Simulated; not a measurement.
**Sn3GeO: from a guess to a relaxed structure**

Aim: relax a trial structure of Sn3GeO and see where it ends.

Method: DFT PBE, scalar-relativistic, plane waves, PAW.

## (1) The structure to begin with

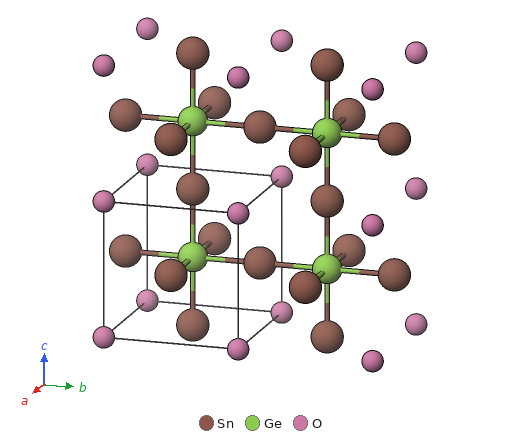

The starting structure, seen slightly off an axis (tin brown, germanium green, oxygen pink). 1×2×2 cells are drawn. Atoms on the faces are drawn again on the opposite ones.

Coordinates:

```cif
data_structure
_symmetry_space_group_name_H-M 'P 1'
_symmetry_Int_Tables_number 1
_cell_length_a 4.9317
_cell_length_b 4.9317
_cell_length_c 4.9317
_cell_angle_alpha 90.000
_cell_angle_beta 90.000
_cell_angle_gamma 90.000
_cell_volume 119.94
loop_
_atom_site_label
_atom_site_type_symbol
_atom_site_fract_x
_atom_site_fract_y
_atom_site_fract_z
_atom_site_occupancy
Sn1 Sn 0.00000 0.50000 0.50000 1
Sn2 Sn 0.50000 0.00000 0.50000 1
Sn3 Sn 0.50000 0.50000 0.00000 1
Ge1 Ge 0.50000 0.50000 0.50000 1
O1 O 0.00000 0.00000 0.00000 1
```

A structure generator made this guess: random cell by space group and Wyckoff sites (Pm-3m, No. 221). The dimensions are guesses.

## (2) A first look at the guess

Contents of input.yaml:

```yaml
crystal:
  lattice:
    - [4.93165354, 0.0, 0.0]
    - [0.0, 4.93165354, 0.0]
    - [0.0, 0.0, 4.93165354]
  atoms:
    - { symbol: Sn, position: [0.0, 0.5, 0.5] }
    - { symbol: Sn, position: [0.5, 0.0, 0.5] }
    - { symbol: Sn, position: [0.5, 0.5, 0.0] }
    - { symbol: Ge, position: [0.5, 0.5, 0.5] }
    - { symbol: O, position: [0.0, 0.0, 0.0] }
basis:
  ecutwfc: 420
kpoints:
  mp_grid: { grid: [4, 4, 4] }
hamiltonian:
  xc: pbe
scf:
  occupations: { method: gaussian, width: 0.1 }
  lower_state_search: "off"
output:
  forces: true
  stress: true
  eigenvalues: true
```

Launch:

```sh
$ dft run input.yaml --threads 1 --pin off --max-ram 2560MiB --backend cpu --events-out ev --progress --plain --runs-dir out
```

What it wrote, cut to the lines that bear on the results:

```text
Warning: RAYON_NUM_THREADS=1 ignored (pool sized by the plan → 1); use --threads N
[...]
Pseudopotentials: kind: paw
Pseudopotential: Sn, paw, valence charge 14, recommended cutoff 420 eV (normal), Sn.paw
Pseudopotential: Ge, paw, valence charge 14, recommended cutoff 420 eV (normal), Ge.paw
Pseudopotential: O, paw, valence charge 6, recommended cutoff 420 eV (normal), O.paw
Functional definition: PBE
[...]
Crystal: 5 atoms, lattice volume = 119.944 Å³
Basis set: ecut = 420 eV, 2325 PW (Γ), exchange–correlation on 72×72×72 points (8 copies of the dense FFT grid, shifted against one another)
Bands: 38, of which v1, the nominal top of the filled ones, is band 31 counted from 1 (30 counted from 0)
Symmetry: 48 space group operations
Space group: Pm-3m (ITA 221), of the structure as read, at distance tolerance 4.9e-5 Å
k-points: 10 of 64
[...]
SCF iter   1: F=—  HF=-22927.326430 eV  |F-HF|=—  |Δ(HF+E_count)|=         —  Δρ=6.97e-3  dr2=1.51e-1  ethr=1.77e-3  ⟨swp⟩=8.4  Hψ=1651  notcnv=0  defer=1
[...]
SCF iter   8: F=-22927.298995 eV  HF=-22927.298995 eV  |F-HF|=1.09e-8  |Δ(HF+E_count)|=   1.36e-7  Δρ=4.02e-6  dr2=3.24e-8  ethr=1.61e-10  ⟨swp⟩=11.3  Hψ=1740  notcnv=0
[...]
SCF converged after 8 iterations
Free energy (F): -22927.298995 eV
[...]
E sigma→0 (E₀):  -22927.284675 eV
Entropy (-TS):   -0.028639 eV (-5.728 meV/atom)
Fermi energy:    8.741643 eV
[...]
--- Forces (eV/Å), atoms counted from 1 ---
  atom   1  Sn     0.00000000     0.00000000     0.00000000
  atom   2  Sn     0.00000000    -0.00000000     0.00000000
  atom   3  Sn    -0.00000000    -0.00000000     0.00000000
  atom   4  Ge     0.00000000    -0.00000000    -0.00000000
  atom   5  O     -0.00000000     0.00000000     0.00000000
[...]
--- Stress (GPa, compression-positive) ---
       14.184615       0.000000       0.000000
       -0.000000      14.184615       0.000000
        0.000000       0.000000      14.184615
  P = ⅓ Tr σ = 14.1846 GPa (141.846 kbar)
--- Band table (eV; the first three rows and the last of 10) ---
[...]
```

It took 5.7 s on 1 thread of Intel Xeon at 2.50GHz (Skylake/Cascade Lake), shared host; peak memory 0.41 GiB.

Read-out: pressure 14.2 GPa, largest force 0.00 eV/Å, gap on this mesh none (metal). A cheap, loose relaxation comes first.

## (3) Coarse relaxation

Changes to input.yaml since step 2:

```diff
@@ -24 +24,6 @@
   eigenvalues: true
+relax:
+  adjacent_minimum: "off"
+  f_tol: 0.04
+  max_steps: 70
+  cell: { stress_tol: 0.4 }
```

Launch:

```sh
$ dft run input.yaml --threads 1 --pin off --max-ram 2560MiB --backend cpu --events-out ev --progress --plain --runs-dir out
```

What it wrote:

```text
Warning: RAYON_NUM_THREADS=1 ignored (pool sized by the plan → 1); use --threads N
Engine: dft, x86_64-unknown-linux-gnu
[... 5 set-up lines as earlier in the session ...]
  parameter kappa = 0.804
  parameter beta = 0.06672455060314922
  exchange = pbe_x(kappa = kappa, mu = beta*pi^2/3)
  correlation = pbe_c(beta = beta)
Crystal: 5 atoms, lattice volume = 119.944 Å³
Basis set: ecut = 420 eV, 2325 PW (Γ), exchange–correlation on 72×72×72 points (8 copies of the dense FFT grid, shifted against one another)
Bands: 38, of which v1, the nominal top of the filled ones, is band 31 counted from 1 (30 counted from 0)
[... 2 set-up lines as earlier in the session ...]
k-points: 10 of 64
Non-local potential: Sn, projectors of the file, l = 0: 2, l = 1: 2, l = 2: 2, l = 3: 2
Non-local potential: Ge, projectors of the file, l = 0: 2, l = 1: 2, l = 2: 3, l = 3: 1
Non-local potential: O, projectors of the file, l = 0: 2, l = 1: 2, l = 2: 1
PAW form: soft (Blöchl's): semilocal exchange-correlation on the pseudo side does not see the compensation charge
PAW one-centre angular grid: Sn, 590 points (default); XC on 64 Gauss nodes
PAW one-centre angular grid: Ge, 590 points (default); XC on 64 Gauss nodes
PAW one-centre angular grid: O, 110 points (default); XC on 64 Gauss nodes
Initial density: superposition of atomic densities (neutral atoms: chi_scale 0, normalization atom), corrected by the library's trained network
Initial wavefunctions: pseudopotential atomic-orbital guess
Functional: x = pbe(κ = 0.804, μ = 0.2195149727645171), c = pbe(β = 0.06672455060314922)
SCF iter   1: F=—  HF=-22927.326430 eV  |F-HF|=—  |Δ(HF+E_count)|=         —  Δρ=6.97e-3  dr2=1.51e-1  ethr=1.77e-3  ⟨swp⟩=8.4  Hψ=1651  notcnv=0  defer=1
preconditioner: auto → Resta (q_TF=auto, 2.444 Å⁻¹)  ε∞=2.9  [insulator: Δε(μ)=0.411 eV  Ē_g=19.256 eV  σ=0.100 eV  W_gap=0.54  n_scr=26 (ndim 8)  ℏωp=26.7 eV  f_vac=0.000  D(μ)=6.63/eV (n_scr^D=80)  ε∞_Penn≈2.9]
SCF iter   2: F=—  HF=-22927.304004 eV  |F-HF|=—  |Δ(HF+E_count)|=   2.24e-2  Δρ=2.87e-3  dr2=2.45e-2  ethr=2.44e-4  ⟨swp⟩=1.5  Hψ=468  notcnv=0  defer=8
preconditioner: auto → Kerker (q_TF=auto, 2.444 Å⁻¹)  [metal: Δε(μ)=0.010 eV  Ē_g=19.144 eV  σ=0.100 eV  W_gap=0.06  n_scr=26 (ndim 8)  ℏωp=26.7 eV  f_vac=0.000  D(μ)=6.09/eV (n_scr^D=56)]
SCF iter   3: F=—  HF=-22927.299480 eV  |F-HF|=—  |Δ(HF+E_count)|=   4.52e-3  Δρ=9.34e-4  dr2=1.09e-3  ethr=3.96e-5  ⟨swp⟩=2.0  Hψ=635  notcnv=0  defer=8
SCF iter   4: F=—  HF=-22927.299023 eV  |F-HF|=—  |Δ(HF+E_count)|=   4.58e-4  Δρ=4.34e-4  dr2=2.96e-4  ethr=1.77e-6  ⟨swp⟩=2.0  Hψ=664  notcnv=0  defer=8
SCF iter   5: F=—  HF=-22927.299035 eV  |F-HF|=—  |Δ(HF+E_count)|=   1.26e-5  Δρ=1.17e-4  dr2=2.45e-5  ethr=4.78e-7  ⟨swp⟩=2.5  Hψ=456  notcnv=0  defer=8
SCF iter   6: F=—  HF=-22927.298993 eV  |F-HF|=—  |Δ(HF+E_count)|=   4.27e-5  Δρ=4.93e-5  dr2=3.39e-6  ethr=3.95e-8  ⟨swp⟩=3.0  Hψ=637  notcnv=0  defer=9
SCF iter   7: F=—  HF=-22927.298994 eV  |F-HF|=—  |Δ(HF+E_count)|=   1.66e-6  Δρ=1.64e-5  dr2=3.37e-7  ethr=5.47e-9  ⟨swp⟩=2.0  Hψ=672  notcnv=0  defer=9
SCF iter   8: F=-22927.298995 eV  HF=-22927.298995 eV  |F-HF|=1.09e-8  |Δ(HF+E_count)|=   1.36e-7  Δρ=4.02e-6  dr2=3.24e-8  ethr=1.61e-10  ⟨swp⟩=11.3  Hψ=1740  notcnv=0
SCF 1 converged in 8 iterations: F = -22927.298995 eV  dr2 = 3.24e-8
relax step   1: F+E_penalty+E_count = -22927.29899457 eV  Δ(F+E_penalty+E_count) = +0.000e0 eV  max|allowed force component| = 5.117e-29 eV/Å  Δτ_max = 0.0000 Å  P = +14.185 GPa  Ω = 119.944 Å³  (8 SCF iters, dr2 threshold 1.00e-7 eV, accepted)
Crystal: 5 atoms, lattice volume = 138.507 Å³
Basis set: ecut = 420 eV, 2721 PW (Γ), exchange–correlation on 72×72×72 points (8 copies of the dense FFT grid, shifted against one another)
Initial density: handed on by an earlier stage of this run
Initial wavefunctions: those handed on with the density
iter 1 solved again at ethr=2.84e-3 eV; its pass at ethr=3.10e-3 eV (dr2=1.76e0 eV) is discarded
SCF iter   1: F=—  HF=-22928.463376 eV  |F-HF|=—  |Δ(HF+E_count)|=         —  Δρ=2.54e-2  dr2=1.73e0  ethr=2.84e-3  ⟨swp⟩=1.0  Hψ=2255  notcnv=0
preconditioner: auto → Kerker (q_TF=auto, 2.386 Å⁻¹)  [metal: Δε(μ)=0.032 eV  Ē_g=18.589 eV  σ=0.100 eV  W_gap=0.18  n_scr=26 (ndim 8)  ℏωp=24.8 eV  f_vac=0.004  D(μ)=7.86/eV (n_scr^D=80)]
SCF iter   2: F=—  HF=-22928.378844 eV  |F-HF|=—  |Δ(HF+E_count)|=   8.45e-2  Δρ=1.31e-2  dr2=5.30e-1  ethr=2.79e-3  ⟨swp⟩=1.0  Hψ=380  notcnv=0
SCF iter   3: F=—  HF=-22928.329110 eV  |F-HF|=—  |Δ(HF+E_count)|=   4.97e-2  Δρ=2.87e-3  dr2=4.14e-2  ethr=8.55e-4  ⟨swp⟩=1.0  Hψ=436  notcnv=0
SCF iter   4: F=—  HF=-22928.323018 eV  |F-HF|=—  |Δ(HF+E_count)|=   6.09e-3  Δρ=9.76e-4  dr2=2.61e-3  ethr=6.68e-5  ⟨swp⟩=2.1  Hψ=655  notcnv=0
SCF iter   5: F=—  HF=-22928.321900 eV  |F-HF|=—  |Δ(HF+E_count)|=   1.12e-3  Δρ=1.15e-3  dr2=2.87e-3  ethr=4.21e-6  ⟨swp⟩=2.0  Hψ=668  notcnv=0
SCF iter   6: F=—  HF=-22928.321818 eV  |F-HF|=—  |Δ(HF+E_count)|=   8.22e-5  Δρ=1.82e-4  dr2=7.37e-5  ethr=4.21e-6  ⟨swp⟩=1.5  Hψ=368  notcnv=0
SCF iter   7: F=—  HF=-22928.321839 eV  |F-HF|=—  |Δ(HF+E_count)|=   2.11e-5  Δρ=5.70e-5  dr2=5.16e-6  ethr=1.19e-7  ⟨swp⟩=2.0  Hψ=460  notcnv=0
SCF iter   8: F=—  HF=-22928.321840 eV  |F-HF|=—  |Δ(HF+E_count)|=   1.10e-6  Δρ=2.04e-5  dr2=6.15e-7  ethr=8.33e-9  ⟨swp⟩=2.0  Hψ=619  notcnv=0
SCF iter   9: F=-22928.321841 eV  HF=-22928.321841 eV  |F-HF|=5.64e-8  |Δ(HF+E_count)|=   4.98e-7  Δρ=4.97e-6  dr2=4.33e-8  ethr=8.06e-10  ⟨swp⟩=9.8  Hψ=1684  notcnv=0
SCF 2 converged in 9 iterations: F = -22928.321841 eV  dr2 = 4.33e-8
relax step   2: F+E_penalty+E_count = -22928.32184076 eV  Δ(F+E_penalty+E_count) = -1.023e0 eV  max|allowed force component| = 9.340e-29 eV/Å  Δτ_max = 0.0000 Å  P = +4.536 GPa  Ω = 138.507 Å³  energy of the carried Pulay correction = -1.584e-2 eV  (9 SCF iters, dr2 threshold 5.00e-7 eV, accepted)
Crystal: 5 atoms, lattice volume = 149.349 Å³
Basis set: ecut = 420 eV, 2945 PW (Γ), exchange–correlation on 72×72×72 points (8 copies of the dense FFT grid, shifted against one another)
iter 1 solved again at ethr=1.10e-3 eV; its pass at ethr=3.10e-3 eV (dr2=6.79e-1 eV) is discarded
SCF iter   1: F=—  HF=-22928.542202 eV  |F-HF|=—  |Δ(HF+E_count)|=         —  Δρ=1.53e-2  dr2=6.76e-1  ethr=1.10e-3  ⟨swp⟩=1.0  Hψ=1899  notcnv=0
preconditioner: auto → LDOS  [metal: Δε(μ)=0.058 eV  Ē_g=16.820 eV  σ=0.100 eV  W_gap=0.31  n_scr=26 (ndim 8)  ℏωp=21.9 eV  f_vac=0.013  D(μ)=5.53/eV (n_scr^D=32)  β→1.0]
SCF iter   2: F=—  HF=-22928.491517 eV  |F-HF|=—  |Δ(HF+E_count)|=   5.07e-2  Δρ=6.82e-3  dr2=1.18e-1  ethr=1.09e-3  ⟨swp⟩=2.1  Hψ=440  notcnv=0
SCF iter   3: F=—  HF=-22928.488922 eV  |F-HF|=—  |Δ(HF+E_count)|=   2.60e-3  Δρ=2.38e-3  dr2=2.00e-2  ethr=1.90e-4  ⟨swp⟩=2.1  Hψ=692  notcnv=0  defer=7
SCF iter   4: F=—  HF=-22928.484786 eV  |F-HF|=—  |Δ(HF+E_count)|=   4.14e-3  Δρ=6.51e-4  dr2=5.31e-4  ethr=3.23e-5  ⟨swp⟩=2.0  Hψ=693  notcnv=0  defer=7
SCF iter   5: F=—  HF=-22928.484338 eV  |F-HF|=—  |Δ(HF+E_count)|=   4.48e-4  Δρ=1.30e-4  dr2=2.47e-5  ethr=8.56e-7  ⟨swp⟩=2.0  Hψ=668  notcnv=0  defer=7
SCF iter   6: F=—  HF=-22928.484384 eV  |F-HF|=—  |Δ(HF+E_count)|=   4.62e-5  Δρ=3.65e-5  dr2=2.54e-6  ethr=3.99e-8  ⟨swp⟩=3.0  Hψ=693  notcnv=0  defer=7
SCF iter   7: F=-22928.484385 eV  HF=-22928.484385 eV  |F-HF|=6.84e-8  |Δ(HF+E_count)|=   4.11e-7  Δρ=9.82e-6  dr2=1.50e-7  ethr=8.06e-10  ⟨swp⟩=9.1  Hψ=1720  notcnv=0
SCF 3 converged in 7 iterations: F = -22928.484385 eV  dr2 = 1.50e-7
relax step   3: F+E_penalty+E_count = -22928.48438452 eV  Δ(F+E_penalty+E_count) = -1.625e-1 eV  max|allowed force component| = 9.882e-29 eV/Å  Δτ_max = 0.0000 Å  P = +0.717 GPa  Ω = 149.349 Å³  energy of the carried Pulay correction = -2.409e-2 eV  (7 SCF iters, dr2 threshold 5.00e-7 eV, accepted)
[... 10 lines left out ...]
relax step   4: F+E_penalty+E_count = -22928.48821313 eV  Δ(F+E_penalty+E_count) = -3.829e-3 eV  max|allowed force component| = 2.295e-29 eV/Å  Δτ_max = 0.0000 Å  P = +0.072 GPa  Ω = 151.577 Å³  energy of the carried Pulay correction = -2.570e-2 eV  (6 SCF iters, dr2 threshold 5.00e-7 eV, accepted)
[... 12 lines left out ...]
relax step   5: F+E_penalty+E_count = -22928.55857208 eV  Δ(F+E_penalty+E_count) = -7.036e-2 eV  max|allowed force component| = 8.822e-30 eV/Å  Δτ_max = 0.0000 Å  P = +0.644 GPa  Ω = 151.577 Å³  stress off target by 6.44e-1 GPa  SCF on the basis re-selected at this cell (its energy is not comparable with the rows above)  (8 SCF iters)
[... 12 lines left out ...]
relax step   6: F+E_penalty+E_count = -22928.56235482 eV  Δ(F+E_penalty+E_count) = -3.783e-3 eV  max|allowed force component| = 2.264e-29 eV/Å  Δτ_max = 0.0000 Å  P = +0.102 GPa  Ω = 153.849 Å³  energy of the carried Pulay correction = -1.451e-3 eV  (6 SCF iters, dr2 threshold 5.00e-7 eV, accepted)
iter 1 solved again at ethr=9.15e-7 eV; its pass at ethr=3.10e-3 eV (dr2=5.67e-4 eV) is discarded
SCF iter   1: F=—  HF=-22928.562414 eV  |F-HF|=—  |Δ(HF+E_count)|=         —  Δρ=1.74e-4  dr2=2.50e-6  ethr=9.15e-7  ⟨swp⟩=3.0  Hψ=2407  notcnv=0
preconditioner: auto → LDOS  [insulator: Δε(μ)=0.141 eV  Ē_g=5.994 eV  σ=0.100 eV  W_gap=0.66  n_scr=26 (ndim 8)  ℏωp=13.4 eV  f_vac=0.013  D(μ)=3.78/eV (n_scr^D=26)  ε∞_Penn≈6.0  β→1.0]
SCF iter   2: F=—  HF=-22928.563540 eV  |F-HF|=—  |Δ(HF+E_count)|=   1.13e-3  Δρ=3.14e-5  dr2=1.73e-6  ethr=4.03e-9  ⟨swp⟩=2.8  Hψ=729  notcnv=0
SCF iter   3: F=—  HF=-22928.563539 eV  |F-HF|=—  |Δ(HF+E_count)|=   8.62e-7  Δρ=1.21e-5  dr2=2.72e-7  ethr=2.80e-9  ⟨swp⟩=2.2  Hψ=457  notcnv=0
SCF iter   4: F=—  HF=-22928.563540 eV  |F-HF|=—  |Δ(HF+E_count)|=   7.47e-7  Δρ=6.54e-6  dr2=8.94e-8  ethr=4.38e-10  ⟨swp⟩=2.0  Hψ=666  notcnv=0
SCF iter   5: F=-22928.563540 eV  HF=-22928.563540 eV  |F-HF|=2.08e-9  |Δ(HF+E_count)|=   2.33e-8  Δρ=6.64e-7  dr2=6.34e-10  ethr=5.16e-12  ⟨swp⟩=4.9  Hψ=1657  notcnv=0
SCF 7 converged in 5 iterations: F = -22928.563540 eV  dr2 = 6.34e-10
relax step   7: F+E_penalty+E_count = -22928.56353988 eV  Δ(F+E_penalty+E_count) = -1.185e-3 eV  max|allowed force component| = 2.581e-29 eV/Å  Δτ_max = 0.0000 Å  P = +0.103 GPa  Ω = 153.849 Å³  stress off target by 1.03e-1 GPa  SCF on the basis re-selected at this cell (its energy is not comparable with the rows above)  (5 SCF iters)
basis re-selected at this cell: Δ(F+E_penalty+E_count) = -1.185e-3 eV, ΔP = +0.001 GPa vs the last step (what re-selecting the basis moved, of the pressure what is left beyond the Pulay correction that the steps carried, after the strain that the cell walked since its last selection, with what the two solves' SCF thresholds leave and, on support functions, any second-order correction that the steps lacked; it is no measure of the basis error at this ecutwfc). This SCF's stress stands 1.03e-1 GPa from its target on what of the cell is left free (relax.cell.stress_tol is 4.00e-1 GPa) and its largest allowed force component is 2.58e-29 eV/Å (relax.f_tol is 4.00e-2 eV/Å): within both
SCF converged after 5 iterations
Free energy (F): -22928.563540 eV
Harris-Foulkes:  -22928.563540 eV  (|F-HF|=2.08e-9)
Internal energy: -22928.544670 eV  (E = F + TS)
E sigma→0 (E₀):  -22928.554105 eV
Entropy (-TS):   -0.018870 eV (-3.774 meV/atom)
Fermi energy:    5.838560 eV
--- Per-component energies (eV) ---
  E_band       = -645.251453
  E_kinetic    = 832.300148
  E_local      = -6962.557770  (includes V_loc(G=0)·N_el)
  E_nonlocal   = 366.729281
  E_hartree    = 3477.186812
  E_xc         = -1293.977799
  E_vxc        = -441.399203  (∫ρ·V_xc dr)
  E_paw        = -14574.517108  (= ΣΔE_a)
  E_vpaw       = -1394.699974  (= ΣTr[D̂ρ^β])
  E_aug_tail   = 0.002590  (compensation charges beyond the density's cutoff)
  E_ewald      = -4773.710825
  E_smearing   = -0.018870  (= −TS)
  E_closure    = -0.000000  (closes the sum)
  Σ components = -22928.563540   (vs F -22928.563540, Δ=0.00e0)
--- Forces (eV/Å), atoms counted from 1 ---
  atom   1  Sn     0.00000000     0.00000000     0.00000000
  atom   2  Sn    -0.00000000    -0.00000000    -0.00000000
  atom   3  Sn     0.00000000     0.00000000     0.00000000
  atom   4  Ge    -0.00000000    -0.00000000     0.00000000
  atom   5  O     -0.00000000    -0.00000000    -0.00000000
  max |Σ_I F_I| component: 1.82e-29 eV/Å
--- Stress (GPa, compression-positive) ---
        0.102755      -0.000000       0.000000
       -0.000000       0.102755       0.000000
        0.000000       0.000000       0.102755
  P = ⅓ Tr σ = 0.1028 GPa (1.028 kbar)
--- Band table (eV; the first three rows and the last of 10) ---
  k-point 0: bands = ["-18.7513", "-18.7513", "-18.6958", "-18.6958", "-18.6958", "-16.0098", "-15.9769", "-15.9769", "-15.9590", "-15.9590", "-15.9590", "-15.9417", "-15.9368", "-15.9368", "-15.9368", "-15.8830", "-15.8830", "-15.8740", "-15.8740", "-15.8740", "-9.4812", "-5.2449", "0.0756", "0.0756", "1.6561", "1.6561", "1.6561", "2.3256", "4.9771", "4.9771", "4.9771", "7.5891", "7.5891", "7.5891", "8.1928", "8.1928", "8.1928", "10.9972"]
  k-point 1: bands = ["-18.7512", "-18.7423", "-18.6958", "-18.6946", "-18.6946", "-15.9962", "-15.9767", "-15.9724", "-15.9575", "-15.9575", "-15.9575", "-15.9460", "-15.9384", "-15.9300", "-15.9300", "-15.9052", "-15.8849", "-15.8849", "-15.8830", "-15.8740", "-9.4785", "-5.0936", "-1.1490", "0.1147", "1.5726", "1.8103", "1.8103", "4.2426", "4.8983", "4.8983", "5.3200", "7.0074", "7.0074", "7.0397", "7.5292", "7.9099", "7.9099", "11.1442"]
  k-point 2: bands = ["-18.7512", "-18.7333", "-18.6958", "-18.6935", "-18.6935", "-15.9764", "-15.9674", "-15.9652", "-15.9564", "-15.9564", "-15.9556", "-15.9530", "-15.9426", "-15.9402", "-15.9118", "-15.9118", "-15.9068", "-15.9068", "-15.8829", "-15.8740", "-9.4758", "-4.9028", "-1.9366", "0.1554", "1.5435", "1.9926", "1.9926", "4.7447", "4.7447", "5.1932", "6.3852", "6.5949", "6.5949", "6.6211", "7.7732", "7.7732", "8.4621", "8.7063"]
  k-point 9: bands = ["-18.7240", "-18.7240", "-18.6911", "-18.6911", "-18.6911", "-15.9719", "-15.9719", "-15.9719", "-15.9694", "-15.9574", "-15.9574", "-15.9574", "-15.9492", "-15.9492", "-15.9062", "-15.9062", "-15.9062", "-15.8949", "-15.8949", "-15.8949", "-9.4687", "-3.9987", "-1.6498", "-1.6498", "-1.6498", "3.5002", "3.5002", "3.5002", "5.8884", "5.8884", "5.8884", "8.1009", "8.1009", "8.6114", "8.6114", "8.6114", "9.9722", "9.9722"]
--- Relaxed structure (5 steps of the walk, 5 accepted, 2 SCFs on fresh bases) ---
  F+E_penalty+E_count = -22928.56353988 eV   max|allowed force component| = 2.581e-29 eV/Å   (the final SCF, on the basis selected at the relaxed cell)
  cell:  # Å, volume = 153.8492 Å³
    - [5.358358664329144, -2.95208949288106e-33, -8.552847072295026e-50]
    - [-5.125782299905613e-34, 5.358358664329144, 0.0]
    - [-1.5407439555097887e-33, 0.0, 5.358358664329144]
  atoms:
    - { symbol: Sn, position: [1.5702326319700004e-35, 0.5, 0.5] }
    - { symbol: Sn, position: [0.5, 1.271237558355943e-37, 0.5] }
    - { symbol: Sn, position: [0.5, 0.5, 8.94951240978817e-37] }
    - { symbol: Ge, position: [0.5, 0.5, 0.5] }
    - { symbol: O, position: [-4.6944260550909795e-35, -9.470719807303856e-37, -3.986600982819688e-36] }
```

Wall time 50 s (1 thread of Intel Xeon at 2.50GHz (Skylake/Cascade Lake), shared host); peak memory 0.44 GiB.

The steps of the relaxation:

```csv
step,energy from step 1 (eV/cell),largest force component (eV/Å),pressure (GPa),volume (Å³)
1,0.0000,0.0000,14.18,119.94
2,-1.0228,0.0000,4.54,138.51
3,-1.1854,0.0000,0.72,149.35
4,-1.1892,0.0000,0.07,151.58
5,-1.2596,0.0000,0.64,151.58
6,-1.2634,0.0000,0.10,153.85
7,-1.2645,0.0000,0.10,153.85
```

Step 1 is the start. Steps 5, 7 each repeat the geometry before them on a plane-wave basis chosen anew, so the energy can jump there without any move.

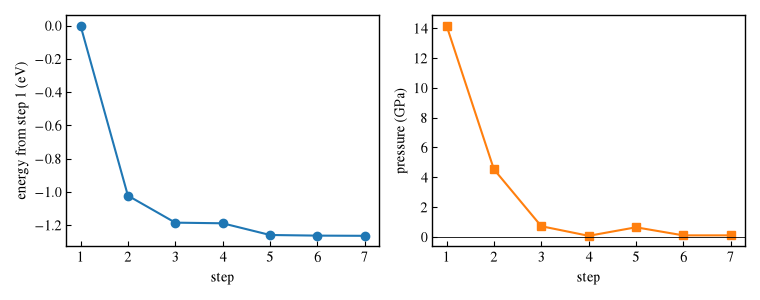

Energy and pressure along the relaxation.

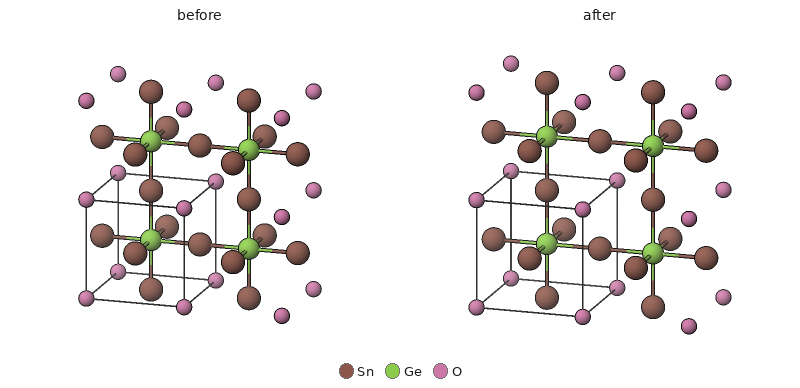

Before and after, at one scale.

|  | before | after | change |
| --- | --- | --- | --- |
| a (Å) | 4.932 | 5.358 | +8.7 % |
| b (Å) | 4.932 | 5.358 | +8.7 % |
| c (Å) | 4.932 | 5.358 | +8.7 % |
| volume (Å³/atom) | 23.99 | 30.77 | +28.3 % |
| shortest distance (Å) | 2.466 | 2.679 | +8.7 % |
| space group (0.01 Å) | Pm-3m | Pm-3m | same |

Forces and stress were held to the start's 48 operations: a distortion of lower symmetry was not tested.

(Part 1 of 2 ends here.)
